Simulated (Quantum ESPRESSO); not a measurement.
# MnPt: parallel and opposed starts

Does MnPt prefer parallel or opposed moments, or none?

Method: LDA; plane waves with GBRV 1.5 LDA potentials, no spin-orbit coupling, in Quantum ESPRESSO 7.5.

## 1. The structure

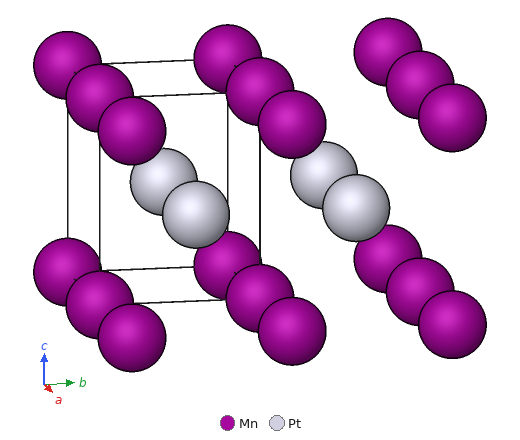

The cell as given, slightly off an axis (manganese purple, platinum light grey). 2×2×1 cells are drawn. Some periodic images of atoms are drawn too.

The cell comes from the Crystallography Open Database.

## 2. Start 1: ferro +

The signs are those of the starting moments on the seeded atoms, the atoms that are given a moment.

The input, pw.in:

```
&CONTROL
  calculation = 'scf'
  prefix = 'pwscf'
  outdir = './tmp'
  pseudo_dir = './pseudo'
  disk_io = 'nowf'
/
&SYSTEM
  ibrav = 0
  nat = 2
  ntyp = 2
  ecutwfc = 40
  ecutrho = 280
  nbnd = 24
  occupations = 'smearing'
  smearing = 'fd'
  degauss = 0.00734986
  nspin = 2
  starting_magnetization(1) = 0.2333
  starting_magnetization(2) = 0
/
&ELECTRONS
  conv_thr = 4d-09
  electron_maxstep = 150
  mixing_beta = 0.3
/
ATOMIC_SPECIES
Mn     54.9380 mn_lda_v1.5.uspp.F.UPF
Pt    195.0840 pt_lda_v1.4.uspp.F.UPF
CELL_PARAMETERS angstrom
   2.8300000000    0.0000000000    0.0000000000
   0.0000000000    2.8300000000    0.0000000000
   0.0000000000    0.0000000000    3.6600000000
ATOMIC_POSITIONS crystal
Mn      0.0000000000    0.0000000000    0.0000000000
Pt      0.5000000000    0.5000000000    0.5000000000
K_POINTS automatic
10 10 10 0 0 0
```

Started as:

```console
OMP_NUM_THREADS=1 mpirun -n 4 pw.x -nk 4 -in pw.in > pw.out
```

The log of the run:

```text
Program PWSCF v.7.5 starts

     Message from routine setup:
     using ibrav=0 with symmetry is DISCOURAGED, use correct ibrav instead

     K-points division:     npool     =       4
     Subspace diagonalization in iterative solution of the eigenvalue problem:

     G-vector sticks info
     --------------------
     sticks:   dense  smooth     PW     G-vecs:    dense   smooth      PW
     Sum         641     357    121                15733     6759    1257

     Using Slab Decomposition

     bravais-lattice index     =            0
     lattice parameter (alat)  =       5.3479  a.u.
     unit-cell volume          =     197.8111 (a.u.)^3
     number of atoms/cell      =            2
     number of atomic types    =            2
     number of electrons       =        31.00
     number of Kohn-Sham states=           24
     kinetic-energy cutoff     =      40.0000  Ry
     charge density cutoff     =     280.0000  Ry
     scf convergence threshold =      4.0E-09
     mixing beta               =       0.3000
     number of iterations used =            8  plain     mixing
     Exchange-correlation=  SLA  PZ   NOGX NOGC
                           (   1   1   0   0   0   0   0)

     celldm(1)=   5.347925  celldm(2)=   0.000000  celldm(3)=   0.000000
     celldm(4)=   0.000000  celldm(5)=   0.000000  celldm(6)=   0.000000

     crystal axes: (cart. coord. in units of alat)
               a(1) = (   1.000000   0.000000   0.000000 )
               a(2) = (   0.000000   1.000000   0.000000 )
               a(3) = (   0.000000   0.000000   1.293286 )

     reciprocal axes: (cart. coord. in units 2 pi/alat)
               b(1) = (  1.000000  0.000000  0.000000 )
               b(2) = (  0.000000  1.000000  0.000000 )
               b(3) = (  0.000000  0.000000  0.773224 )

     PseudoPot. # 1 for Mn read from file:
     mn_lda_v1.5.uspp.F.UPF
     Pseudo is Ultrasoft + core correction, Zval = 15.0
     Generated by new atomic code, or converted to UPF format
     Using radial grid of  859 points,  6 beta functions with:
                l(1) =   0
                l(2) =   0
                l(3) =   1
                l(4) =   1
                l(5) =   2
                l(6) =   2
     Q(r) pseudized with  8 coefficients,  rinner =    0.950   0.950   0.950
                                                       0.950   0.950

     PseudoPot. # 2 for Pt read from file:
     pt_lda_v1.4.uspp.F.UPF
     Pseudo is Ultrasoft + core correction, Zval = 16.0
     Generated by new atomic code, or converted to UPF format
     Using radial grid of  985 points,  6 beta functions with:
                l(1) =   0
                l(2) =   0
                l(3) =   1
                l(4) =   1
                l(5) =   2
                l(6) =   2
     Q(r) pseudized with  8 coefficients,  rinner =    1.300   1.300   1.300
                                                       1.300   1.300

     atomic species   valence    mass     pseudopotential
     Mn               15.00    54.93800     Mn( 1.00)
     Pt               16.00   195.08400     Pt( 1.00)

     Starting magnetic structure
     atomic species   magnetization
     Mn              0.233
     Pt              0.000

     16 Sym. Ops., with inversion, found

   Cartesian axes

     site n.     atom                  positions (alat units)
         1        Mn     tau(   1) = (   0.0000000   0.0000000   0.0000000  )
         2        Pt     tau(   2) = (   0.5000000   0.5000000   0.6466431  )

     number of k points=   126  Fermi-Dirac smearing, width (Ry)=  0.0073

     Number of k-points >= 100: set verbosity='high' to print them.

     Dense  grid:    15733 G-vectors     FFT dimensions: (  30,  30,  40)

     Smooth grid:     6759 G-vectors     FFT dimensions: (  24,  24,  27)

     Check: negative core charge=   -0.000035
     Generating pointlists ...
     new r_m :   0.3953 (alat units)  2.1138 (a.u.) for type    1
     new r_m :   0.3953 (alat units)  2.1138 (a.u.) for type    2

     Initial potential from superposition of free atoms

     starting charge      29.9999, renormalised to      31.0000

     negative rho (up, down):  9.045E-02 9.061E-02
     Starting wfcs are   25 randomized atomic wfcs

     Self-consistent Calculation

     iteration #  1     ecut=    40.00 Ry     beta= 0.30
     Davidson diagonalization with overlap
     ethr =  1.00E-02,  avg # of iterations =  4.3

     negative rho (up, down):  8.556E-02 8.557E-02

     total energy              =    -421.63194731 Ry
     estimated scf accuracy    <       2.46733590 Ry

     total magnetization       =     2.31 Bohr mag/cell
     absolute magnetization    =     2.49 Bohr mag/cell

     iteration #  2     ecut=    40.00 Ry     beta= 0.30
     Davidson diagonalization with overlap
     ethr =  7.96E-03,  avg # of iterations =  2.0

     negative rho (up, down):  8.552E-02 8.517E-02

     total energy              =    -421.75175488 Ry
     estimated scf accuracy    <       1.04338486 Ry

     total magnetization       =     3.08 Bohr mag/cell
     absolute magnetization    =     3.10 Bohr mag/cell

     iteration #  3     ecut=    40.00 Ry     beta= 0.30
     Davidson diagonalization with overlap
     ethr =  3.37E-03,  avg # of iterations =  1.9

     negative rho (up, down):  8.448E-02 8.382E-02

     total energy              =    -421.85878394 Ry
     estimated scf accuracy    <       1.42663548 Ry

     total magnetization       =     2.62 Bohr mag/cell
     absolute magnetization    =     2.71 Bohr mag/cell

     [... further iterations left out ...]

     iteration # 12     ecut=    40.00 Ry     beta= 0.30
     Davidson diagonalization with overlap
     ethr =  4.12E-09,  avg # of iterations =  1.6

     negative rho (up, down):  8.460E-02 8.110E-02

     total energy              =    -422.00866655 Ry
     estimated scf accuracy    <       0.00000008 Ry

     total magnetization       =     4.04 Bohr mag/cell
     absolute magnetization    =     4.09 Bohr mag/cell

     iteration # 13     ecut=    40.00 Ry     beta= 0.30
     Davidson diagonalization with overlap
     ethr =  2.45E-10,  avg # of iterations =  1.9

     negative rho (up, down):  8.460E-02 8.110E-02

     total energy              =    -422.00866657 Ry
     estimated scf accuracy    <       0.00000002 Ry

     total magnetization       =     4.04 Bohr mag/cell
     absolute magnetization    =     4.09 Bohr mag/cell

     iteration # 14     ecut=    40.00 Ry     beta= 0.30
     Davidson diagonalization with overlap
     ethr =  6.74E-11,  avg # of iterations =  1.4

     negative rho (up, down):  8.460E-02 8.110E-02

     total energy              =    -422.00866658 Ry
     estimated scf accuracy    <          5.6E-09 Ry

     total magnetization       =     4.04 Bohr mag/cell
     absolute magnetization    =     4.09 Bohr mag/cell

     iteration # 15     ecut=    40.00 Ry     beta= 0.30
     Davidson diagonalization with overlap
     ethr =  1.80E-11,  avg # of iterations =  2.0

     negative rho (up, down):  8.460E-02 8.110E-02

     Magnetic moment per site  (integrated on atomic sphere of radius R)
     atom   1 (R=0.395)  charge= 13.6291  magn=  3.5777
     atom   2 (R=0.395)  charge= 13.8783  magn=  0.3556

     End of self-consistent calculation

     Number of k-points >= 100: set verbosity='high' to print the bands.

     the Fermi energy is    18.5416 ev

!    total energy              =    -422.00866658 Ry
     estimated scf accuracy    <          1.3E-10 Ry
     smearing contrib. (-TS)   =      -0.00424083 Ry
     internal energy E=F+TS    =    -422.00442575 Ry

     The total energy is F=E-TS. E is the sum of the following terms:
     one-electron contribution =    -119.47319381 Ry
     hartree contribution      =      80.79607760 Ry
     xc contribution           =     -83.08784022 Ry
     ewald contribution        =    -300.23946933 Ry

     total magnetization       =     4.04 Bohr mag/cell
     absolute magnetization    =     4.09 Bohr mag/cell

     convergence has been achieved in  15 iterations

=------------------------------------------------------------------------------=
   JOB DONE.
=------------------------------------------------------------------------------=
```

It took 22 s on 4 MPI ranks of Arm Neoverse V2, shared host; peak memory 0.34 GiB; 86 s of CPU time.

Spin moment in the atom's sphere by atom:

```
atom  spin moment in the atom's sphere (μB)
 Mn1                                   3.58
 Pt2                                   0.36
```

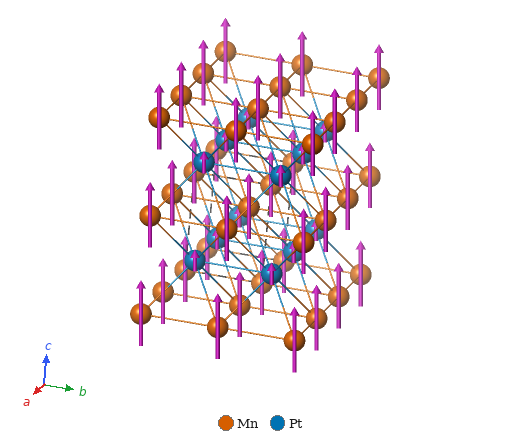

Spin moment in the atom's sphere as arrows, the longest 3.58 μB. Up and down stand for the sign. Arrows give size and sign along the axis of quantisation, drawn up and down the page. Each arrow also spans its atom, so small moments look longer than they are. 3×2×2 cells are drawn. Some periodic images of atoms are drawn too.

Numbers from this step:

* smearing term TS: 0.05770 eV
* magnetization: 4.042 μB
* absolute magnetization: 4.092 μB
* final state: ferromagnetic

## 3. Run 2 (antiferro q=(1/2,1/2,0) +−)

The cell is doubled to 4 atoms to hold this order. The wavevector q is in fractions of the reciprocal vectors of the crystal's primitive cell, as the cells of these inputs are built from it; moments change sign between cells as cos(2π q·R).

The input, pw.in:

```
&CONTROL
  calculation = 'scf'
  prefix = 'pwscf'
  outdir = './tmp'
  pseudo_dir = './pseudo'
  disk_io = 'nowf'
/
&SYSTEM
  ibrav = 0
  nat = 4
  ntyp = 3
  ecutwfc = 40
  ecutrho = 280
  nbnd = 41
  occupations = 'smearing'
  smearing = 'fd'
  degauss = 0.00734986
  nspin = 2
  starting_magnetization(1) = 0.2333
  starting_magnetization(2) = -0.2333
  starting_magnetization(3) = 0
/
&ELECTRONS
  conv_thr = 8d-09
  electron_maxstep = 150
  mixing_beta = 0.3
/
ATOMIC_SPECIES
Mn1    54.9380 mn_lda_v1.5.uspp.F.UPF
Mn2    54.9380 mn_lda_v1.5.uspp.F.UPF
Pt    195.0840 pt_lda_v1.4.uspp.F.UPF
CELL_PARAMETERS angstrom
   5.6600000000    0.0000000000    0.0000000000
   2.8300000000    2.8300000000    0.0000000000
   0.0000000000    0.0000000000    3.6600000000
ATOMIC_POSITIONS crystal
Mn1     0.0000000000    0.0000000000    0.0000000000
Mn2     0.5000000000    0.0000000000    0.0000000000
Pt      0.0000000000    0.5000000000    0.5000000000
Pt      0.5000000000    0.5000000000    0.5000000000
K_POINTS automatic
5 10 10 0 0 0
```

The log of the run:

```text
[banner, memory and clock lines left out]
Program PWSCF v.7.5 starts

     Message from routine setup:
     using ibrav=0 with symmetry is DISCOURAGED, use correct ibrav instead

     bravais-lattice index     =            0
     lattice parameter (alat)  =      10.6958  a.u.
     unit-cell volume          =     395.6221 (a.u.)^3
     number of atoms/cell      =            4
     number of atomic types    =            3
     number of electrons       =        62.00
     number of Kohn-Sham states=           41
     kinetic-energy cutoff     =      40.0000  Ry
     charge density cutoff     =     280.0000  Ry
     scf convergence threshold =      8.0E-09
     mixing beta               =       0.3000
     number of iterations used =            8  plain     mixing
     Exchange-correlation=  SLA  PZ   NOGX NOGC
                           (   1   1   0   0   0   0   0)

     celldm(1)=  10.695850  celldm(2)=   0.000000  celldm(3)=   0.000000
     celldm(4)=   0.000000  celldm(5)=   0.000000  celldm(6)=   0.000000

     crystal axes: (cart. coord. in units of alat)
               a(1) = (   1.000000   0.000000   0.000000 )
               a(2) = (   0.500000   0.500000   0.000000 )
               a(3) = (   0.000000   0.000000   0.646643 )

     reciprocal axes: (cart. coord. in units 2 pi/alat)
               b(1) = (  1.000000 -1.000000  0.000000 )
               b(2) = (  0.000000  2.000000  0.000000 )
               b(3) = (  0.000000  0.000000  1.546448 )

     PseudoPot. # 1 for Mn read from file:
     mn_lda_v1.5.uspp.F.UPF
     Pseudo is Ultrasoft + core correction, Zval = 15.0

     PseudoPot. # 2 for Mn read from file:
     mn_lda_v1.5.uspp.F.UPF
     Pseudo is Ultrasoft + core correction, Zval = 15.0

     PseudoPot. # 3 for Pt read from file:
     pt_lda_v1.4.uspp.F.UPF
     Pseudo is Ultrasoft + core correction, Zval = 16.0

     atomic species   valence    mass     pseudopotential
     Mn1              15.00    54.93800     Mn( 1.00)
     Mn2              15.00    54.93800     Mn( 1.00)
     Pt               16.00   195.08400     Pt( 1.00)

     Starting magnetic structure
     atomic species   magnetization
     Mn1             0.233
     Mn2            -0.233
     Pt              0.000

     16 Sym. Ops., with inversion, found

   Cartesian axes

     site n.     atom                  positions (alat units)
         1        Mn1    tau(   1) = (   0.0000000   0.0000000   0.0000000  )
         2        Mn2    tau(   2) = (   0.5000000   0.0000000   0.0000000  )
         3        Pt     tau(   3) = (   0.2500000   0.2500000   0.3233216  )
         4        Pt     tau(   4) = (   0.7500000   0.2500000   0.3233216  )

     number of k points=    72  Fermi-Dirac smearing, width (Ry)=  0.0073
                       cart. coord. in units 2pi/alat
        k(    1) = (   0.0000000   0.0000000   0.0000000), wk =   0.0020000
        k(    2) = (   0.0000000   0.0000000   0.1546448), wk =   0.0040000
        k(    3) = (   0.0000000   0.0000000   0.3092896), wk =   0.0040000
        k(    4) = (   0.0000000   0.0000000   0.4639344), wk =   0.0040000
        k(    5) = (   0.0000000   0.0000000   0.6185792), wk =   0.0040000
        [... 67 further k-points ...]

     Dense  grid:    31333 G-vectors     FFT dimensions: (  60,  45,  40)

     Smooth grid:    13543 G-vectors     FFT dimensions: (  45,  32,  27)

     Check: negative core charge=   -0.000035
     Generating pointlists ...
     new r_m :   0.1976 (alat units)  2.1138 (a.u.) for type    1
     new r_m :   0.1976 (alat units)  2.1138 (a.u.) for type    2
     new r_m :   0.1976 (alat units)  2.1138 (a.u.) for type    3

     Initial potential from superposition of free atoms

     starting charge      59.9998, renormalised to      62.0000

     negative rho (up, down):  1.824E-01 1.824E-01
     Starting wfcs are   50 randomized atomic wfcs

     Self-consistent Calculation

     iteration #  1     ecut=    40.00 Ry     beta= 0.30
     Davidson diagonalization with overlap
     ethr =  1.00E-02,  avg # of iterations =  2.0

     negative rho (up, down):  1.730E-01 1.730E-01

     total energy              =    -843.44958482 Ry
     estimated scf accuracy    <       4.54455973 Ry

     total magnetization       =     0.00 Bohr mag/cell
     absolute magnetization    =     5.28 Bohr mag/cell

     iteration #  2     ecut=    40.00 Ry     beta= 0.30
     Davidson diagonalization with overlap
     ethr =  7.33E-03,  avg # of iterations =  2.0

     negative rho (up, down):  1.723E-01 1.723E-01

     total energy              =    -843.71512263 Ry
     estimated scf accuracy    <       1.29650242 Ry

     total magnetization       =    -0.00 Bohr mag/cell
     absolute magnetization    =     6.64 Bohr mag/cell

     [... further iterations left out ...]

     iteration # 13     ecut=    40.00 Ry     beta= 0.30
     Davidson diagonalization with overlap
     ethr =  2.94E-09,  avg # of iterations =  2.0

     negative rho (up, down):  1.683E-01 1.683E-01

     total energy              =    -844.06690580 Ry
     estimated scf accuracy    <          9.4E-09 Ry

     total magnetization       =     0.00 Bohr mag/cell
     absolute magnetization    =     7.55 Bohr mag/cell

     iteration # 14     ecut=    40.00 Ry     beta= 0.30
     Davidson diagonalization with overlap
     ethr =  1.52E-11,  avg # of iterations =  4.5

     negative rho (up, down):  1.683E-01 1.683E-01

     Magnetic moment per site  (integrated on atomic sphere of radius R)
     atom   1 (R=0.198)  charge= 13.6165  magn=  3.5703
     atom   2 (R=0.198)  charge= 13.6165  magn= -3.5703
     atom   3 (R=0.198)  charge= 13.8811  magn= -0.0000
     atom   4 (R=0.198)  charge= 13.8811  magn=  0.0000

     End of self-consistent calculation

     Number of k-points >= 100: set verbosity='high' to print the bands.

     the Fermi energy is    18.9295 ev

!    total energy              =    -844.06690581 Ry
     estimated scf accuracy    <          1.4E-09 Ry
     smearing contrib. (-TS)   =      -0.00237911 Ry
     internal energy E=F+TS    =    -844.06452670 Ry

     The total energy is F=E-TS. E is the sum of the following terms:
     one-electron contribution =    -238.70442142 Ry
     hartree contribution      =     161.23482871 Ry
     xc contribution           =    -166.11599534 Ry
     ewald contribution        =    -600.47893865 Ry

     total magnetization       =     0.00 Bohr mag/cell
     absolute magnetization    =     7.55 Bohr mag/cell

     convergence has been achieved in  14 iterations
```

Run time: 49 s. Hardware: 4 MPI ranks; peak memory 0.53 GiB.

Spin moment in the atom's sphere by atom:

```
atom  spin moment in the atom's sphere (μB)
 Mn1                                   3.57
 Mn2                                  -3.57
 Pt3                                   0.00
 Pt4                                   0.00
```

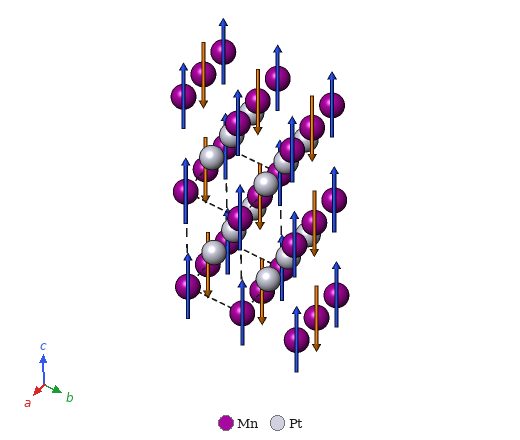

Spin moment in the atom's sphere as arrows, the longest 3.57 μB. Up and down stand for the sign. Arrows give size and sign along the axis of quantisation, drawn up and down the page. The two directions have two colours. 1×2×2 cells are drawn. Some periodic images of atoms are drawn too.

This step gave:

```
smearing term TS       : 0.03237 eV
magnetization          : 0 μB
absolute magnetization : 7.547 μB
final state            : antiferromagnetic
```

[end of part 1 of 2]

[Logs and program files are shortened in this print: banners, set-up blocks, solver, clock and traceback lines can be left out without a mark of their own.]

[Logs are printed without paths, hosts, clocks, repeated set-up lines and the standing remarks that a program may print on its own settings, such as how far it seeks lower states.]

[Hosts, paths, dates, database ids (printed as entryN), source tags and the programs' standing remarks are cut or masked in the printed files.]

[Where a cell is said to come from a database of computed structures, the database is the Materials Project.]
